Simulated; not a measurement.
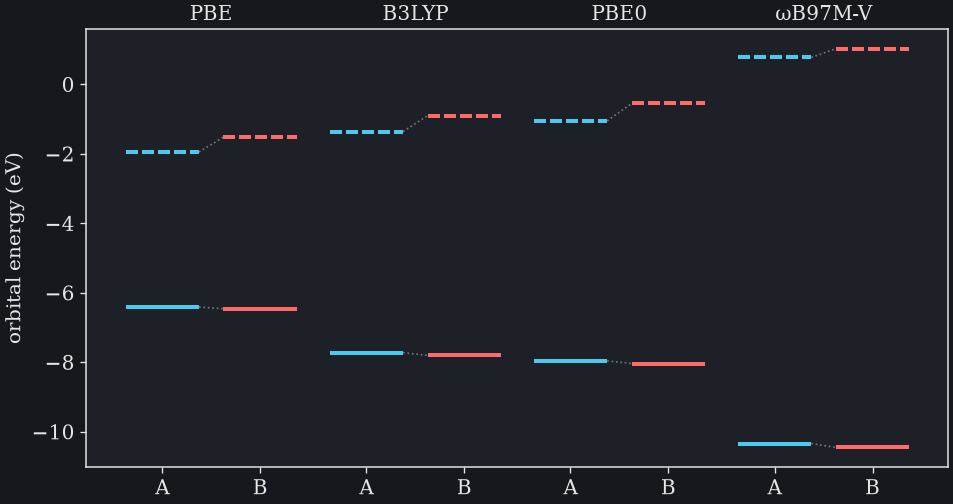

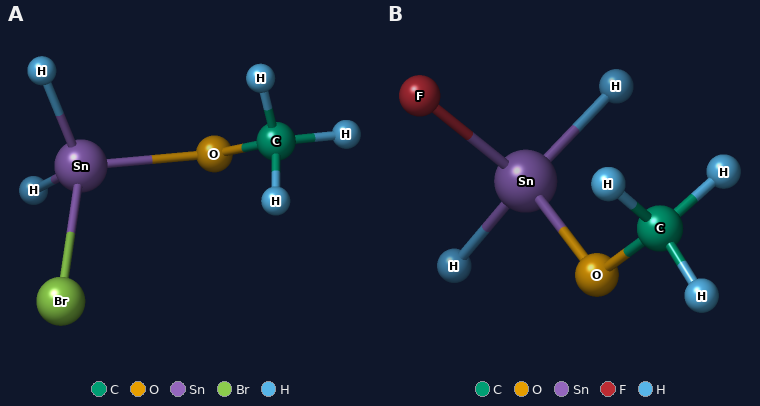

One change: A, CH₅BrOSn (SMILES C[O][SnH2][Br]), becomes B, CH₅FOSn (SMILES C[O][SnH2][F]). Br on Sn is replaced by F. HOMO (solid) and LUMO (dashed) computed in def2-TZVPP at PBE0-D4/def2-TZVP geometries, both minima by their frequencies, gas phase. Empty levels above zero depend strongly on the basis.

What does the change do to HOMO and LUMO?

Answer. PBE: the HOMO falls by 0.05 eV, the LUMO rises by 0.43 eV, and the separation goes from 4.47 to 4.94 eV. B3LYP: the HOMO falls by 0.08 eV, the LUMO rises by 0.46 eV, and the separation goes from 6.37 to 6.90 eV. PBE0: the HOMO falls by 0.08 eV, the LUMO rises by 0.50 eV, and the separation goes from 6.91 to 7.49 eV. ωB97M-V: the HOMO falls by 0.11 eV, the LUMO rises by 0.25 eV, and the separation goes from 11.12 to 11.48 eV.

Do the functionals agree on the effect?

Answer. They agree on the direction for both levels; the HOMO shift lies between −0.11 and −0.05 eV and the LUMO shift between 0.25 and 0.50 eV, while the separations themselves differ by up to 6.6 eV between functionals.

Known limits of this run: core potentials past krypton; spin-orbit coupling is left out, and with Sn it can shift these values; one conformer of each flexible molecule.
